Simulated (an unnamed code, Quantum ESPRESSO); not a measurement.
# Conductance against width: a Ga chain with one bond drawn out, part 2 of 5

Wanted: T at the Fermi level along a series, and its decay constant, for a Ga chain with one bond drawn out.

Quantum ESPRESSO 7.5; plane-wave DFT, PBE, GBRV ultrasoft pseudopotentials; cross-check by the unnamed code with PAW datasets.

So far. Step 2 (Self-consistent run, 0.5 Å): The run needed 17 iterations to bring the estimated error under 1e-07 Ry; the largest force on any atom, held or free, is 0.57 eV/Å.

### Step 3. The open system, 0.5 Å

Level of this step: transmission by pwcond, lead and junction from one cell; plane-wave DFT, PBE, GBRV ultrasoft pseudopotentials (Quantum ESPRESSO).

prefixt takes both regions from one run: the lead from 0 to bdl, the scattering region from bdl to bds (units of alat). ikind = 1 puts the same lead on both sides. The program's T_tot counts both spins in a run without spin; the tables below give T per spin.

j0.cond.in

```
&inputcond
  outdir = './out'
  prefixt = 'j0.scf'
  tran_file = 'j0.cond.dat'
  bdl = 0.6800000000
  bds = 3.4666666667
  ikind = 1
  ewind = 4.0
  epsproj = 1e-05
  nz1 = 7
  energy0 = 2.0
  denergy = -0.1
/
1
  0.00000000 0.00000000 1.00000000
41
```

Started as:

```console
$ OMP_NUM_THREADS=1 mpirun -n 4 pwcond.x -in j0.cond.in > j0.cond.out
```

What it wrote:

```text
[banner, memory and clock lines left out]
Program PWCOND v.7.5 starts

          URL

     ./out/j0.scf.save/

     IMPORTANT: XC functional enforced from input :
     Exchange-correlation= PBE
                           (   1   4   3   4   0   0   0)
     Any further DFT definition will be discarded
     Please, verify this is what you really want

     negative rho (up, down):  1.609E-04 0.000E+00
     Reading collected, re-writing distributed wavefunctions

===== INPUT FILE containing all the regions =====

     GEOMETRY:

     lattice parameter (alat)  =      14.1729  a.u.
     the volume                =    9869.4392 (a.u.)^3
     the cross section         =     200.8724 (a.u.)^2
     l of the unit cell        =       3.4667 (alat)
     number of atoms/cell      =           10
     number of atomic types    =            1

     crystal axes: (cart. coord. in units of alat)
               a(1) = (  1.0000  0.0000  0.0000 )
               a(2) = (  0.0000  1.0000  0.0000 )
               a(3) = (  0.0000  0.0000  3.4667 )

   Cartesian axes

     site n.     atom                  positions (alat units)
          1        Ga     tau(  1)=(  0.5000  0.5000  3.4667  )
          2        Ga     tau(  2)=(  0.5000  0.5000  0.3400  )
          3        Ga     tau(  3)=(  0.5000  0.5000  0.6800  )
          4        Ga     tau(  4)=(  0.5000  0.5000  1.0200  )
          5        Ga     tau(  5)=(  0.5000  0.5000  1.3600  )
          6        Ga     tau(  6)=(  0.5000  0.5000  1.7667  )
          7        Ga     tau(  7)=(  0.5000  0.5000  2.1067  )
          8        Ga     tau(  8)=(  0.5000  0.5000  2.4467  )
          9        Ga     tau(  9)=(  0.5000  0.5000  2.7867  )
         10        Ga     tau( 10)=(  0.5000  0.5000  3.1267  )

     nr1s                      =           54
     nr2s                      =           54
     nr3s                      =          192
     nr1sx                     =           54
     nr2sx                     =           54
     nr3sx                     =          192
     nr1                       =           60
     nr2                       =           60
     nr3                       =          216
     nr1x                      =           60
     nr2x                      =           60
     nr3x                      =          216

 _______________________________
  Radii of nonlocal spheres:

     type       ibeta     ang. mom.          radius (alat units)
       Ga         1         0                    0.1285
       Ga         2         0                    0.1285
       Ga         3         1                    0.1285
       Ga         4         1                    0.1285
       Ga         5         2                    0.1285
       Ga         6         2                    0.1285
----- General information -----

--- T calc. with identical leads (ikind=1) ---

     nrx                       =           54
     nry                       =           54
     nz1                       =            7

     energy0               =         2.0E+00
     denergy               =        -1.0E-01
     nenergy               =         41
     ecut2d                =         3.4E+01
     ewind                 =         4.0E+00
     epsproj               =         1.0E-05

     number of k_|| points=    1
                       cryst. coord.
        k(    1) = (   0.0000000   0.0000000), wk =   1.0000000
----- Information about left/right lead -----

     nocros                   =           18
     noins                    =           18
     norb                     =           54
     norbf                    =          162
     nrz                      =           38

      iorb      type   ibeta   ang. mom.   m       position (alat)
        1        1       1        0        1   taunew(   1)=(  0.5000  0.5000  0.0000)
        2        1       2        0        1   taunew(   2)=(  0.5000  0.5000  0.0000)
        3        1       3        1        1   taunew(   3)=(  0.5000  0.5000  0.0000)
        4        1       3        1        2   taunew(   4)=(  0.5000  0.5000  0.0000)
        5        1       3        1        3   taunew(   5)=(  0.5000  0.5000  0.0000)
        6        1       4        1        1   taunew(   6)=(  0.5000  0.5000  0.0000)
        7        1       4        1        2   taunew(   7)=(  0.5000  0.5000  0.0000)
        8        1       4        1        3   taunew(   8)=(  0.5000  0.5000  0.0000)
        9        1       5        2        1   taunew(   9)=(  0.5000  0.5000  0.0000)
       10        1       5        2        2   taunew(  10)=(  0.5000  0.5000  0.0000)
       11        1       5        2        3   taunew(  11)=(  0.5000  0.5000  0.0000)
       12        1       5        2        4   taunew(  12)=(  0.5000  0.5000  0.0000)
       13        1       5        2        5   taunew(  13)=(  0.5000  0.5000  0.0000)
       14        1       6        2        1   taunew(  14)=(  0.5000  0.5000  0.0000)
       15        1       6        2        2   taunew(  15)=(  0.5000  0.5000  0.0000)
       16        1       6        2        3   taunew(  16)=(  0.5000  0.5000  0.0000)
       17        1       6        2        4   taunew(  17)=(  0.5000  0.5000  0.0000)
       18        1       6        2        5   taunew(  18)=(  0.5000  0.5000  0.0000)
       19        1       1        0        1   taunew(  19)=(  0.5000  0.5000  0.3400)
       20        1       2        0        1   taunew(  20)=(  0.5000  0.5000  0.3400)
       21        1       3        1        1   taunew(  21)=(  0.5000  0.5000  0.3400)
       22        1       3        1        2   taunew(  22)=(  0.5000  0.5000  0.3400)
       23        1       3        1        3   taunew(  23)=(  0.5000  0.5000  0.3400)
       24        1       4        1        1   taunew(  24)=(  0.5000  0.5000  0.3400)
       25        1       4        1        2   taunew(  25)=(  0.5000  0.5000  0.3400)
       26        1       4        1        3   taunew(  26)=(  0.5000  0.5000  0.3400)
       27        1       5        2        1   taunew(  27)=(  0.5000  0.5000  0.3400)
       28        1       5        2        2   taunew(  28)=(  0.5000  0.5000  0.3400)
       29        1       5        2        3   taunew(  29)=(  0.5000  0.5000  0.3400)
       30        1       5        2        4   taunew(  30)=(  0.5000  0.5000  0.3400)
       31        1       5        2        5   taunew(  31)=(  0.5000  0.5000  0.3400)
       32        1       6        2        1   taunew(  32)=(  0.5000  0.5000  0.3400)
       33        1       6        2        2   taunew(  33)=(  0.5000  0.5000  0.3400)
       34        1       6        2        3   taunew(  34)=(  0.5000  0.5000  0.3400)
[...]
150        1       4        1        1   taunew( 150)=(  0.5000  0.5000  2.7867)
      151        1       4        1        2   taunew( 151)=(  0.5000  0.5000  2.7867)
      152        1       4        1        3   taunew( 152)=(  0.5000  0.5000  2.7867)
      153        1       5        2        1   taunew( 153)=(  0.5000  0.5000  2.7867)
      154        1       5        2        2   taunew( 154)=(  0.5000  0.5000  2.7867)
      155        1       5        2        3   taunew( 155)=(  0.5000  0.5000  2.7867)
      156        1       5        2        4   taunew( 156)=(  0.5000  0.5000  2.7867)
      157        1       5        2        5   taunew( 157)=(  0.5000  0.5000  2.7867)
      158        1       6        2        1   taunew( 158)=(  0.5000  0.5000  2.7867)
      159        1       6        2        2   taunew( 159)=(  0.5000  0.5000  2.7867)
      160        1       6        2        3   taunew( 160)=(  0.5000  0.5000  2.7867)
      161        1       6        2        4   taunew( 161)=(  0.5000  0.5000  2.7867)
      162        1       6        2        5   taunew( 162)=(  0.5000  0.5000  2.7867)
 ngper, shell number =          545          70
 ngper, n2d =          545         137
---  E-Ef =    2.0000000  k =    0.0000000   0.0000000
---  ie =          1  ik =          1
 Nchannels of the left tip =            3
 Right moving states:
   k1(2pi/a)   k2(2pi/a)   E-Ef (eV)
   0.2578266   0.0000150   2.0000000
  -0.3876350   0.0000126   2.0000000
  -0.3876350   0.0000126   2.0000000
 Left moving states:
   k1(2pi/a)   k2(2pi/a)   E-Ef (eV)
  -0.2578266   0.0000150   2.0000000
   0.3876353   0.0000126   2.0000000
   0.3876353   0.0000126   2.0000000

 to transmit
 Band j to band i transmissions and reflections:
    j         i     |T_ij|^2    |R_ij|^2

    1 -->     1     0.89722     0.10278
    1 -->     2     0.00000     0.00000
    1 -->     3     0.00000     0.00000
   Total T_j, R_j =    0.89722  0.10278

    2 -->     1     0.00000     0.00000
    2 -->     2     0.80363     0.19209
    2 -->     3     0.00000     0.00428
   Total T_j, R_j =    0.80363  0.19637

    3 -->     1     0.00000     0.00000
    3 -->     2     0.00000     0.00428
    3 -->     3     0.80363     0.19209
   Total T_j, R_j =    0.80363  0.19637

E-Ef(ev), T(x2 spins) =    2.0000000   5.0089540
---  E-Ef =    1.9000000  k =    0.0000000   0.0000000
---  ie =          2  ik =          1
 Nchannels of the left tip =            3
 Right moving states:
   k1(2pi/a)   k2(2pi/a)   E-Ef (eV)
   0.2511183   0.0000149   1.9000000
  -0.4021743   0.0000125   1.9000000
  -0.4021743   0.0000125   1.9000000
 Left moving states:
   k1(2pi/a)   k2(2pi/a)   E-Ef (eV)
  -0.2511183   0.0000149   1.9000000
   0.4021743   0.0000125   1.9000000
   0.4021743   0.0000125   1.9000000

 to transmit
 Band j to band i transmissions and reflections:
    j         i     |T_ij|^2    |R_ij|^2

    1 -->     1     0.89595     0.10405
    1 -->     2     0.00000     0.00000
    1 -->     3     0.00000     0.00000
   Total T_j, R_j =    0.89595  0.10405

    2 -->     1     0.00000     0.00000
    2 -->     2     0.80291     0.19111
    2 -->     3     0.00000     0.00598
   Total T_j, R_j =    0.80291  0.19709

    3 -->     1     0.00000     0.00000
    3 -->     2     0.00000     0.00598
    3 -->     3     0.80291     0.19111
   Total T_j, R_j =    0.80291  0.19709

E-Ef(ev), T(x2 spins) =    1.9000000   5.0035684
---  E-Ef =    1.8000000  k =    0.0000000   0.0000000
---  ie =          3  ik =          1
 Nchannels of the left tip =            3
 Right moving states:
   k1(2pi/a)   k2(2pi/a)   E-Ef (eV)
   0.2443800   0.0000149   1.8000000
  -0.4169990   0.0000125   1.8000000
  -0.4169990   0.0000125   1.8000000
 Left moving states:
   k1(2pi/a)   k2(2pi/a)   E-Ef (eV)
  -0.2443800   0.0000149   1.8000000
   0.4169986   0.0000125   1.8000000
   0.4169986   0.0000125   1.8000000

 to transmit
 Band j to band i transmissions and reflections:
    j         i     |T_ij|^2    |R_ij|^2

    1 -->     1     0.89479     0.10521
    1 -->     2     0.00000     0.00000
    1 -->     3     0.00000     0.00000
   Total T_j, R_j =    0.89479  0.10521

    2 -->     1     0.00000     0.00000
    2 -->     2     0.80035     0.18331
    2 -->     3     0.00000     0.01634
   Total T_j, R_j =    0.80035  0.19965

    3 -->     1     0.00000     0.00000
    3 -->     2     0.00000     0.01634
    3 -->     3     0.80035     0.18331
   Total T_j, R_j =    0.80035  0.19965

E-Ef(ev), T(x2 spins) =    1.8000000   4.9909601
[... further energies and points left out ...]
---  E-Ef =   -1.8000000  k =    0.0000000   0.0000000
---  ie =         39  ik =          1
 Nchannels of the left tip =            1
 Right moving states:
   k1(2pi/a)   k2(2pi/a)   E-Ef (eV)
  -0.0260063   0.0000127  -1.8000000
 Left moving states:
   k1(2pi/a)   k2(2pi/a)   E-Ef (eV)
   0.0260063   0.0000127  -1.8000000

 to transmit
 Band j to band i transmissions and reflections:
    j         i     |T_ij|^2    |R_ij|^2

    1 -->     1     0.79573     0.20427
   Total T_j, R_j =    0.79573  0.20427

E-Ef(ev), T(x2 spins) =   -1.8000000   1.5914611
---  E-Ef =   -1.9000000  k =    0.0000000   0.0000000
---  ie =         40  ik =          1
 Nchannels of the left tip =            1
 Right moving states:
   k1(2pi/a)   k2(2pi/a)   E-Ef (eV)
  -0.0346767   0.0000126  -1.9000000
 Left moving states:
   k1(2pi/a)   k2(2pi/a)   E-Ef (eV)
   0.0346767   0.0000126  -1.9000000

 to transmit
 Band j to band i transmissions and reflections:
    j         i     |T_ij|^2    |R_ij|^2

    1 -->     1     0.80169     0.19831
   Total T_j, R_j =    0.80169  0.19831

E-Ef(ev), T(x2 spins) =   -1.9000000   1.6033846
---  E-Ef =   -2.0000000  k =    0.0000000   0.0000000
---  ie =         41  ik =          1
 Nchannels of the left tip =            1
 Right moving states:
   k1(2pi/a)   k2(2pi/a)   E-Ef (eV)
  -0.0433959   0.0000126  -2.0000000
 Left moving states:
   k1(2pi/a)   k2(2pi/a)   E-Ef (eV)
   0.0433959   0.0000126  -2.0000000

 to transmit
 Band j to band i transmissions and reflections:
    j         i     |T_ij|^2    |R_ij|^2

    1 -->     1     0.80334     0.19666
   Total T_j, R_j =    0.80334  0.19666

E-Ef(ev), T(x2 spins) =   -2.0000000   1.6066889
   T_tot     2.00000      0.50090E+01
   T_tot     1.90000      0.50036E+01
   T_tot     1.80000      0.49910E+01
   T_tot     1.70000      0.49682E+01
   T_tot     1.60000      0.49329E+01
   T_tot     1.50000      0.48827E+01
   T_tot     1.40000      0.48104E+01
   T_tot     1.30000      0.44549E+01
   T_tot     1.20000      0.48140E+01
   T_tot     1.10000      0.47417E+01
   T_tot     1.00000      0.47096E+01
   T_tot     0.90000      0.47015E+01
   T_tot     0.80000      0.47108E+01
   T_tot     0.70000      0.47269E+01
   T_tot     0.60000      0.47389E+01
   T_tot     0.50000      0.47436E+01
   T_tot     0.40000      0.47567E+01
   T_tot     0.30000      0.48136E+01
   T_tot     0.20000      0.49551E+01
   T_tot     0.10000      0.51835E+01
   T_tot    -0.00000      0.53710E+01
   T_tot    -0.10000      0.52134E+01
   T_tot    -0.20000      0.44114E+01
   T_tot    -0.30000      0.17633E+01
   T_tot    -0.40000      0.17617E+01
   T_tot    -0.50000      0.17599E+01
   T_tot    -0.60000      0.17582E+01
   T_tot    -0.70000      0.17565E+01
   T_tot    -0.80000      0.17553E+01
   T_tot    -0.90000      0.17547E+01
   T_tot    -1.00000      0.17555E+01
   T_tot    -1.10000      0.17588E+01
   T_tot    -1.20000      0.17673E+01
   T_tot    -1.30000      0.17882E+01
   T_tot    -1.40000      0.18485E+01
   T_tot    -1.50000      0.00000E+00
   T_tot    -1.60000      0.14097E+01
   T_tot    -1.70000      0.15568E+01
   T_tot    -1.80000      0.15915E+01
   T_tot    -1.90000      0.16034E+01
   T_tot    -2.00000      0.16067E+01

Note: The following floating-point exceptions are signalling: IEEE_UNDERFLOW_FLAG
Note: The following floating-point exceptions are signalling: IEEE_UNDERFLOW_FLAG
Note: The following floating-point exceptions are signalling: IEEE_UNDERFLOW_FLAG
Note: The following floating-point exceptions are signalling: IEEE_UNDERFLOW_FLAG
```

Numbers from this step:

```
lead channels at the Fermi level, one spin : 3
transmission at the Fermi level, one spin  : 2.685
conductance                                : 2.685 G₀
```

Per spin. Open channels against energy, zero at the Fermi level:

```tsv
energy (eV)	open channels
-2.00	1
-1.80	1
-1.50	0
-1.30	1
-1.10	1
-0.80	1
-0.60	1
-0.40	1
-0.10	3
0.00	3
0.10	3
0.40	3
0.60	3
0.80	3
1.10	3
1.30	3
1.50	3
1.80	3
2.00	3
```

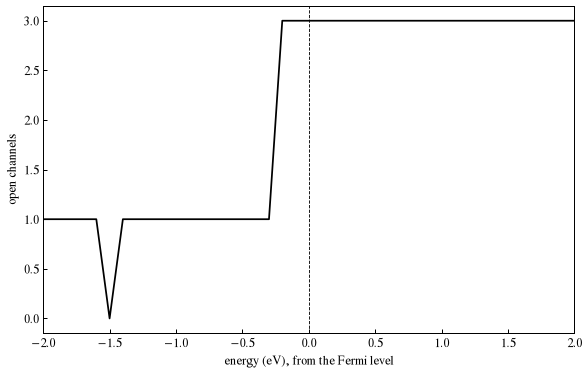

Open channels, plotted against energy.

Per spin. Transmission against energy, zero at the Fermi level:

```tsv
energy (eV)	transmission
-2.00	0.803
-1.80	0.796
-1.50	0
-1.30	0.894
-1.10	0.879
-0.80	0.878
-0.60	0.879
-0.40	0.881
-0.10	2.61
0.00	2.69
0.10	2.59
0.40	2.38
0.60	2.37
0.80	2.36
1.10	2.37
1.30	2.23
1.50	2.44
1.80	2.50
2.00	2.50
```

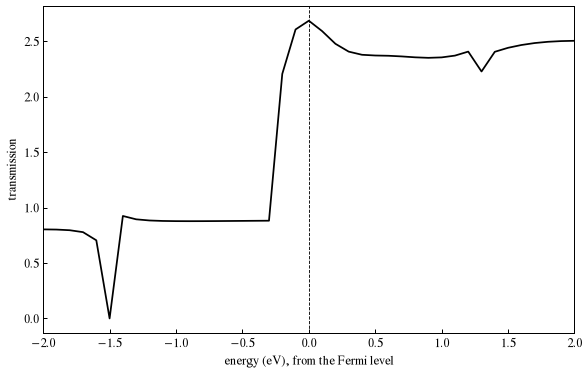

Transmission, plotted against energy.

(Part 2 of 5 ends here.)

[Logs are printed without paths, hosts, clocks, repeated set-up lines and the standing remarks that a program may print on its own settings, such as how far it seeks lower states.]

[Hosts, paths, dates, database ids (printed as entryN), source tags and the programs' standing remarks are cut or masked in the printed files.]

[Maps of the electrostatic potential energy from the unnamed code leave out the sawtooth potential of an applied field or a dipole correction, so their vacuum need not be flat; planar profiles and work functions include it.]
